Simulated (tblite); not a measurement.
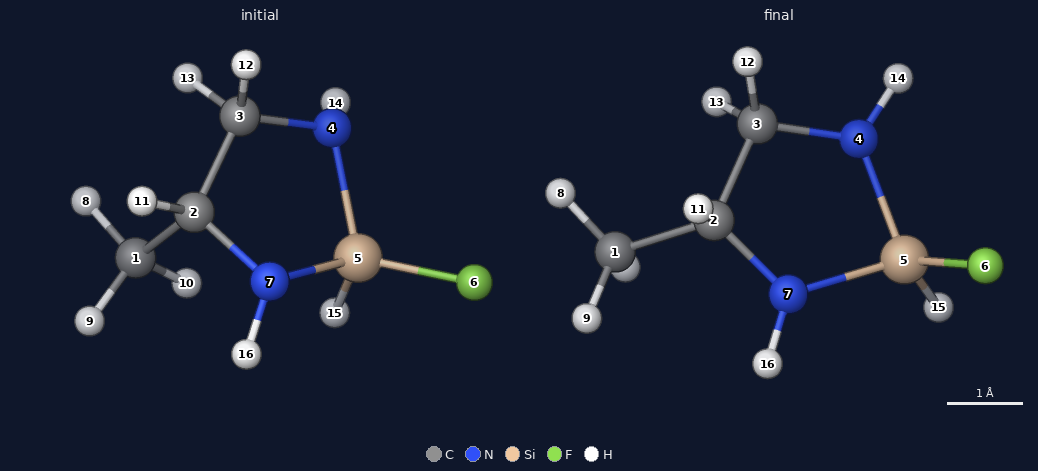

The structure of C3H9FN2Si (charge +1, multiplicity 2) before (left) and after (right) a relaxation, at one scale.

The picture is a ball-and-stick view, seen face on.

The calculation used GFN2-xTB geometry optimisation, gas phase in tblite 0.8.0. 

### Describe what moved and what it gained.

H15 moves most after the best rigid fit: 1.15 Å. Largest moves by element: H 1.15 Å, N 0.75 Å, F 0.72 Å, C 0.61 Å, Si 0.37 Å. Near-neighbour distances that change, for instance: Si5–F6 1.663 → 1.588 Å, C2–C3 1.475 → 1.530 Å, N4–Si5 1.792 → 1.742 Å, C1–C2 1.491 → 1.536 Å. Among the angles between lasting bonds that change: C2–N7–Si5 98.1° → 118.3°, C3–N4–Si5 103.7° → 117.5°, Si5–N4–H14 113.8° → 126.1°. After 109 geometry steps the energy has fallen by 146.3 kJ/mol. Cost: 0.73 s on 1 thread of Arm Neoverse V1, with other jobs on the host.
